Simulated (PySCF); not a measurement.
```xyz
12
charge -1, multiplicity 1
C     2.1420    0.2963    0.0462
C     0.9404   -0.2701    0.3858
O     0.6450   -1.1880    1.1900
C    -0.3106    0.4666   -0.1678
F    -0.7181    1.4093    0.6941
F    -0.0364    1.2012   -1.3349
C    -1.5292   -0.3421   -0.5564
F    -2.2628   -0.8989    0.4081
F    -2.4084    0.5123   -1.1685
F    -1.2454   -1.2482   -1.4884
H     2.3100    0.9907   -0.7691
H     3.0239   -0.1500    0.4016
```

Geometry: a frame of a GFN2-xTB molecular-dynamics simulation, not a minimum.

Work out the structure from the coordinates.

The species is C4H2F5O(-). As SMILES it reads `C=C([O-])C(F)(F)C(F)(F)F`. It has no ring. Among its groups: alkene, C–F bond. Coordination, clear cases only: 1 C trigonal planar; 2 C tetrahedral.

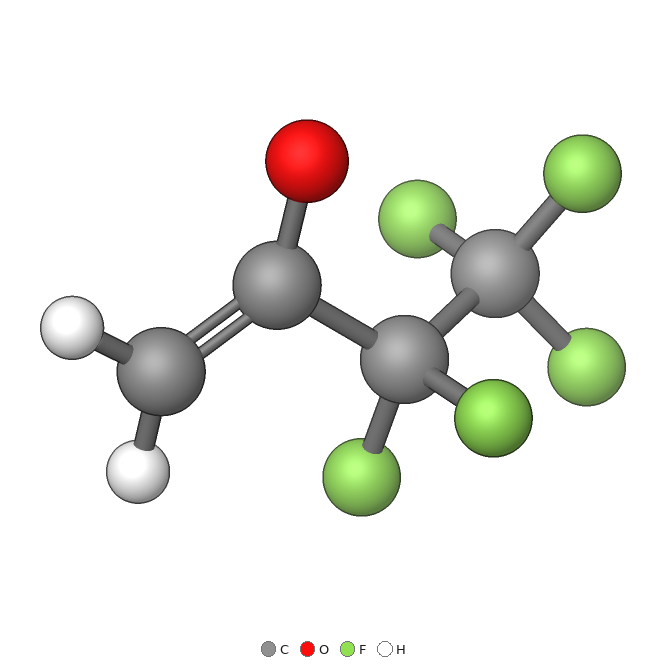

The PBE0/pcSseg-1 NMR shielding run behind this (12 atoms in its input) needed 60 s of wall time on one thread (processor not recorded).
